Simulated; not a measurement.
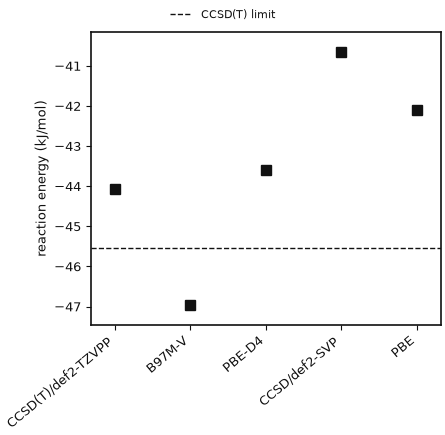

Electronic reaction energy of SiPNH₆O (OPN[SiH3]) + AlSiH₅SO ([AlH2][O][SiH2]S) → SiPNH₆S ([SiH3]NPS) + AlSiH₅O₂ (O[SiH2][O][AlH2]) (SMILES in brackets) at several levels (functionals in def2-TZVPP unless a basis is named), isolated molecules at PBE0-D4 triple-zeta geometries, minima by their frequencies, no zero-point or thermal terms. The line is frozen-core CCSD(T) at the basis limit (MP2 extrapolated from triple and quadruple zeta, plus CCSD(T) less MP2 in a smaller set). No dispersion term is added to PBE. The distance of CCSD(T)/def2-TZVPP and CCSD/def2-SVP to the limit includes basis error.

Which level comes closest to the line (CCSD(T) limit), and which misses most?

Answer. Closest B97M-V (−47.0 kJ/mol), against −45.5 kJ/mol; farthest CCSD/def2-SVP (−40.7 kJ/mol).

Give the values.

Answer.
| level | kJ/mol | less CCSD(T) limit |
| --- | --- | --- |
| CCSD(T)/def2-TZVPP | −44.1 | 1.5 |
| B97M-V | −47.0 | −1.4 |
| PBE-D4 | −43.6 | 2.0 |
| CCSD/def2-SVP | −40.7 | 4.9 |
| PBE | −42.1 | 3.5 |
| CCSD(T) limit | −45.5 | 0.0 |

Known limits of this run: one conformer of each flexible molecule.
